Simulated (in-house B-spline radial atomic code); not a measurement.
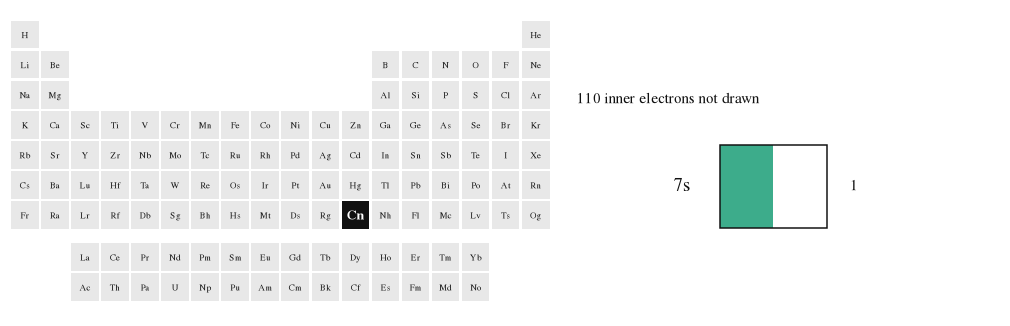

Fig. 1: Left, the place of copernicium in the periodic table; right, the outer shells as the input fills them: a box for each of the 2l + 1 orbitals, shaded by the share of the shell that is filled, with the electron count at the right.

RPA and GW calculation, with input and output: Cn⁺

Cn⁺, configuration [Rn] 5f14 6d10 7s1. Level asked for: RPA, second-order and SOSEX correlation energies and G0W0 (contour deformation) on a scalar-relativistic (spin-free one-electron X2C) mean field, all electrons, B-spline basis (in-house B-spline radial atomic code).

**Input**
```
Z = 112
electrons = 111.0
configuration = [Rn] 5f14 6d10 7s1
hamiltonian = x2c
method = r2scan
lmax = 9
frozen_shells = 5
rms_radius = 6.071585889341805
spin_polarised = True
box_radius = 23.78
intervals = 69
```

Hardware: 1 thread of Arm Neoverse V1, 24 GiB of memory available, shared host.

Launched within a batch (the task file carries these settings):
```bash
python <driver script> task.json out
```

The program writes its results to a structured record and prints no log; tables and figures of this report are taken from that record.

**What the run reported**

```tsv
quantity	value
outcome	refused by the program
```

**What went wrong**

The program refused the input; the driver noted: an empty level lies below or at an occupied one.

Cost: the run behind this lasted 0.7 s of wall time on one thread of Arm Neoverse V1. The machine was shared with other jobs, which can slow a run.
